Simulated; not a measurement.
Run report: C$_{6}$H$_{12}$, frequency calculation

The run: frequency calculation of C$_{6}$H$_{12}$ (cyclohexane), SMILES C1CCCCC1. Method and program: HF/6-31G*, RHF.

The geometry was optimised with HF/6-31G*. Figures and captions count atoms from 1; the log counts them from 0 in places.

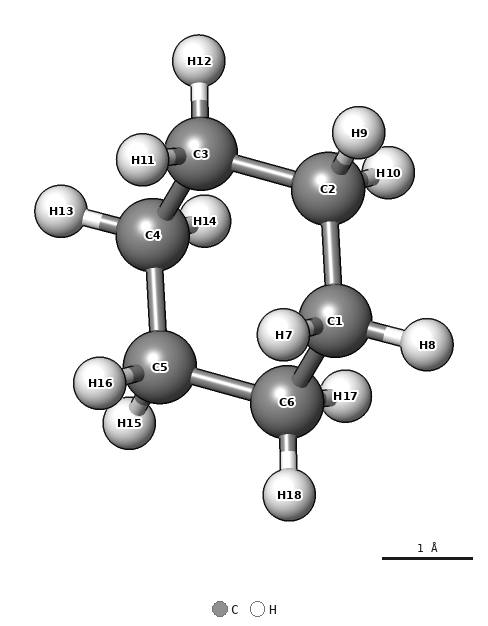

The input geometry (ball-and-stick view, seen at a tilt; atoms are numbered from 1 in the order of the input). Bond lengths as drawn: C–C 1.53 Å and C–H 1.09 Å.

The input
```yaml
crystal:
  periodic: [false, false, false]
  atoms:
    - {symbol: C, position_ang: [-0.678893, 1.129478, -0.672944]}
    - {symbol: C, position_ang: [0.753101, 1.265323, -0.145823]}
    - {symbol: C, position_ang: [1.472089, -0.087228, -0.121710]}
    - {symbol: C, position_ang: [0.678893, -1.129478, 0.672944]}
    - {symbol: C, position_ang: [-0.753101, -1.265323, 0.145823]}
    - {symbol: C, position_ang: [-1.472089, 0.087228, 0.121710]}
    - {symbol: H, position_ang: [-0.648339, 0.833833, -1.720695]}
    - {symbol: H, position_ang: [-1.183730, 2.091203, -0.636890]}
    - {symbol: H, position_ang: [1.309706, 1.974223, -0.753053]}
    - {symbol: H, position_ang: [0.726069, 1.674618, 0.863072]}
    - {symbol: H, position_ang: [1.604723, -0.440614, -1.143302]}
    - {symbol: H, position_ang: [2.467788, 0.025717, 0.298887]}
    - {symbol: H, position_ang: [1.183730, -2.091203, 0.636890]}
    - {symbol: H, position_ang: [0.648339, -0.833833, 1.720695]}
    - {symbol: H, position_ang: [-1.309706, -1.974223, 0.753053]}
    - {symbol: H, position_ang: [-0.726069, -1.674618, -0.863072]}
    - {symbol: H, position_ang: [-1.604723, 0.440614, 1.143302]}
    - {symbol: H, position_ang: [-2.467788, -0.025717, -0.298887]}
basis:
  gaussian:
    orbitals: "6-31G*"
hamiltonian:
  xc: hf
phonons:
  temperatures: {t_min: 298.15, t_max: 298.15, t_step: 1}
```

Launched with:
```bash
dft run molecule.yaml --threads 4 --pin off --max-ram 12180MiB --events-out events.jsonl --progress --plain --runs-dir runs
```

Output
```
Functional definition: HF
  name "HF"
  exchange = exact_x
  correlation = 0
1410 factors; integrals over basis functions are off by at most 3.3e-4 eV
mean field evaluation 1: about -6369.8359 eV, gradient 3.3e1 eV
mean field evaluation 2: about -6369.9471 eV, gradient 3.3e1 eV
mean field evaluation 4: about -6373.0731 eV, gradient 4.4e0 eV
mean field evaluation 8: about -6373.1245 eV, gradient 1.9e-4 eV
mean field -6373.12450742 eV, -234.2080057886 hartree, gradient 1.0e-5 eV, S^2 0.000000; 0 other end points of the search recorded, 0 dependent functions left out
the calculation of the forces begins
reference -6373.12450742 eV, -234.2080057886 hartree; 24, 24 occupied and 90, 90 virtual orbitals, 1410 factors
these checks for a lower state are left out or cut short: stability, starts, cluster_reference, orbital_swaps, neighbouring_geometries, increment
1410 factors; integrals over basis functions are off by at most 3.3e-4 eV
mean field evaluation 16: about -6373.1243 eV, gradient 3.1e-4 eV
mean field -6373.12434003 eV, -234.2079996372 hartree, gradient 3.0e-6 eV, S^2 0.000000; 0 other end points of the search recorded, 0 dependent functions left out
[... from here on the field's lines of each further geometry are left out, up to the last ...]
the calculation of the forces begins
reference -6373.12444677 eV, -234.2080035601 hartree; 24, 24 occupied and 90, 90 virtual orbitals, 1410 factors
these checks for a lower state are left out or cut short: stability, starts, cluster_reference, orbital_swaps, neighbouring_geometries, increment
1410 factors; integrals over basis functions are off by at most 3.3e-4 eV
mean field -6373.12444719 eV, -234.2080035753 hartree, gradient 2.0e-6 eV, S^2 0.000000; 0 other end points of the search recorded, 0 dependent functions left out
the calculation of the forces begins
reference -6373.12444719 eV, -234.2080035753 hartree; 24, 24 occupied and 90, 90 virtual orbitals, 1410 factors
Total energy: -6373.12450742 eV, -234.2080057886 hartree
Atom 0 at    -0.678893     1.129478    -0.672944 Å, force     0.000228    -0.000433     0.000149 eV/Å
Atom 1 at     0.753101     1.265323    -0.145823 Å, force    -0.000245    -0.000381     0.000114 eV/Å
Atom 2 at     1.472089    -0.087228    -0.121710 Å, force    -0.000509    -0.000015    -0.000040 eV/Å
Atom 3 at     0.678893    -1.129478     0.672944 Å, force    -0.000228     0.000433    -0.000149 eV/Å
Atom 4 at    -0.753101    -1.265323     0.145823 Å, force     0.000245     0.000381    -0.000114 eV/Å
Atom 5 at    -1.472089     0.087228     0.121710 Å, force     0.000509     0.000015     0.000040 eV/Å
Atom 6 at    -0.648339     0.833833    -1.720695 Å, force    -0.000045     0.000067    -0.000113 eV/Å
Atom 7 at    -1.183730     2.091203    -0.636890 Å, force    -0.000028     0.000100     0.000181 eV/Å
Atom 8 at     1.309706     1.974223    -0.753053 Å, force     0.000021    -0.000050    -0.000191 eV/Å
Atom 9 at     0.726069     1.674618     0.863072 Å, force     0.000051     0.000117     0.000058 eV/Å
Atom 10 at     1.604723    -0.440614    -1.143302 Å, force     0.000116    -0.000025    -0.000072 eV/Å
Atom 11 at     2.467788     0.025717     0.298887 Å, force     0.000027     0.000069     0.000195 eV/Å
Atom 12 at     1.183730    -2.091203     0.636890 Å, force     0.000028    -0.000100    -0.000181 eV/Å
Atom 13 at     0.648339    -0.833833     1.720695 Å, force     0.000045    -0.000067     0.000113 eV/Å
Atom 14 at    -1.309706    -1.974223     0.753053 Å, force    -0.000021     0.000050     0.000191 eV/Å
Atom 15 at    -0.726069    -1.674618    -0.863072 Å, force    -0.000051    -0.000117    -0.000058 eV/Å
Atom 16 at    -1.604723     0.440614     1.143302 Å, force    -0.000116     0.000025     0.000072 eV/Å
Atom 17 at    -2.467788    -0.025717    -0.298887 Å, force    -0.000027    -0.000069    -0.000195 eV/Å
Dipole moment:    -0.000000     0.000000    -0.000000 e Å
Vibrations: 247.24 247.25 402.88 458.60 458.61 563.33 853.48 863.05 863.06 924.46 924.46 997.05 997.05 1108.45 1108.45 1133.32 1159.79 1178.82 1239.87 1297.46 1400.17 1400.18 1409.97 1409.97 1479.55 1521.16 1523.22 1523.22 1529.68 1529.69 1630.36 1630.37 1641.21 1641.21 1641.47 1662.36 3179.02 3179.05 3182.32 3182.35 3183.69 3184.43 3224.99 3225.00 3227.39 3227.40 3231.39 3239.06 cm⁻¹, zero-point energy 4.963492 eV
```

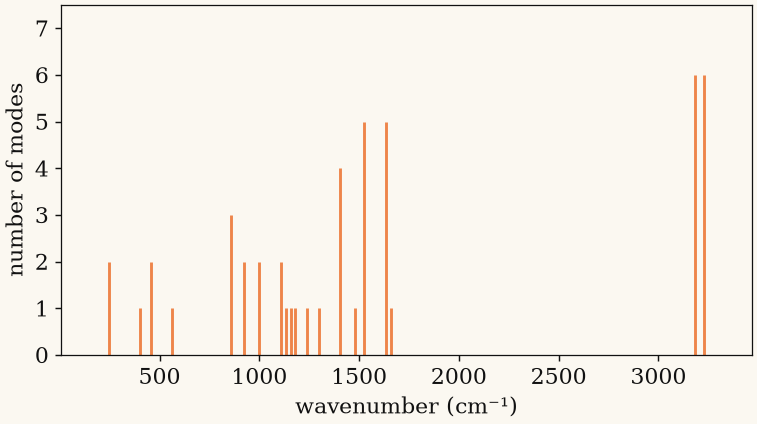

Harmonic vibrational wavenumbers from the force constants; neighbouring modes closer than 14 cm⁻¹ are counted in one stick. 48 modes from 247 to 3239 cm⁻¹, none imaginary.

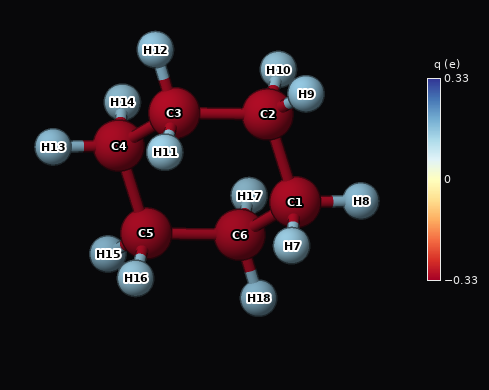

Mulliken charges, as the colour of each atom (ball-and-stick view, seen at a tilt; atoms are numbered from 1 in the order of the input). By element: C −0.31 and H +0.15 to +0.16 e.

Results in brief

| quantity | value |
| --- | --- |
| outcome | converged |
| total energy | −234.208006 hartree |
| basis functions | 114 |
| largest force | 0.001 eV/Å |
| zero-point energy | 0.182405 hartree |
| dipole moment | 0.00 D |
| wavenumbers, lowest and highest | 247 and 3239 cm⁻¹ |
| hardware | 4 threads of Arm Neoverse V2, 24 GiB of memory available, shared host |
| wall time | 26 s (CPU time 95 s) |
| peak memory | 0.27 GiB |
